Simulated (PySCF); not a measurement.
## Electronic structure of C₆H₁₀OSi in real space

```xyz
18

Si    2.6537    0.7645    0.2207
O     1.4281    0.1208    1.0644
C     0.1035   -0.0268    0.7324
C    -0.7198    1.1595    0.3921
C    -1.6294    0.8661   -0.5278
C    -1.5388   -0.5592   -0.9970
C    -0.4252   -1.1414   -0.1493
C    -0.6618   -1.1733    1.3358
H     2.4779    2.2064    0.0277
H     2.7840    0.1440   -1.1007
H     3.7449    0.4351    1.1233
H    -0.5540    2.1112    0.8635
H    -2.3735    1.5381   -0.9190
H    -2.4849   -1.0846   -0.8455
H    -1.3034   -0.6039   -2.0632
H     0.2351   -1.8766   -0.5828
H    -1.6571   -0.9878    1.7113
H    -0.0881   -1.8858    1.9080
```

Geometry: GFN2-xTB.

These are results of PySCF 2.14.0, CAM-B3LYP/def2-SVPD, SCF density, gas phase, not measurements.

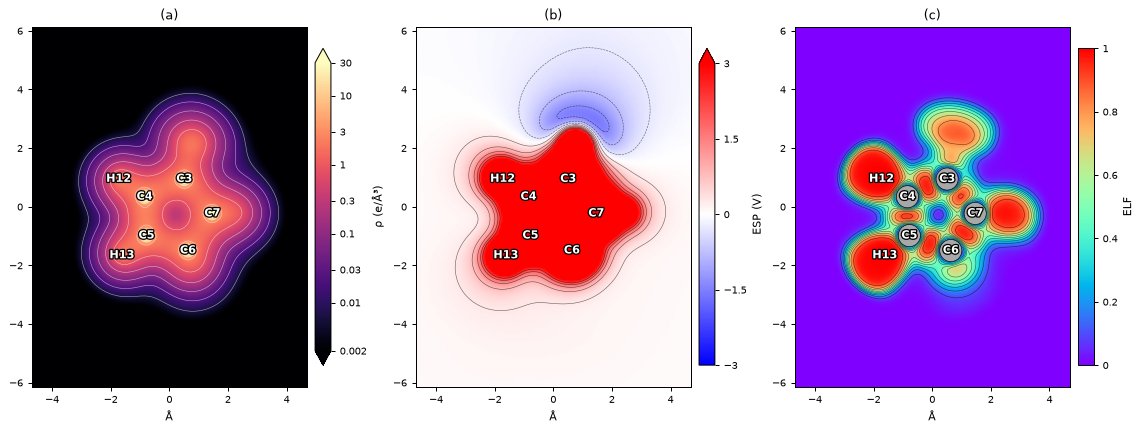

Figure 1. (a) total electron density; (b) electrostatic potential; (c) ELF on the plane of atoms C4, C5 and H13. Grey discs cover the atomic cores in the ELF map.

Describe what can be read from this map.

The section cuts through C and H sites.
C–C (1.33 Å): ρ at the midpoint is about 2.3 e/Å³; the ELF peaks at about 0.90 between the atoms: a short, multiple covalent bond.
C–H (1.07 Å): ρ at the midpoint is about 2 e/Å³; the ELF climbs to about 1 towards the hydrogen, as it does in any bond to H: an ordinary covalent bond to hydrogen.
C–C (1.48 Å): the density is about 1.8 e/Å³ at the midpoint; the ELF peaks at about 0.95 between the atoms (localised, covalent bonding).
The ELF also peaks beside O2, away from the bonds: lone-pair regions.
In this plane, outside the dense part of the molecule, the potential is most negative (−1.6 V) near O2, which lies off the plane.

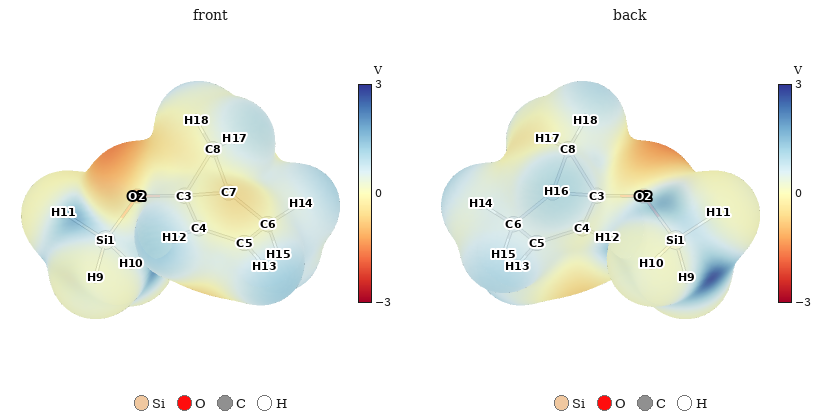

Figure 2. The electrostatic potential painted on the density surface at 0.004 e/bohr³, seen from the front and from behind; the colour scale runs from red (negative) to blue (positive).

Where is the surface potential most negative and most positive?

The most negative region (about −1.4 V) lies over O2, the most positive (about +2.3 V) over Si1. O2 is a likely acceptor of a hydrogen bond.

How polar is the molecule by this calculation?

Its dipole moment is 1.24 D.

The TDDFT CAM-B3LYP/def2-SVPD run behind this (18 atoms in its input) took 81 s of wall time on one thread of Arm Neoverse V2, with a peak memory of 1.2 GiB. The host was shared with other jobs, which can slow a run.
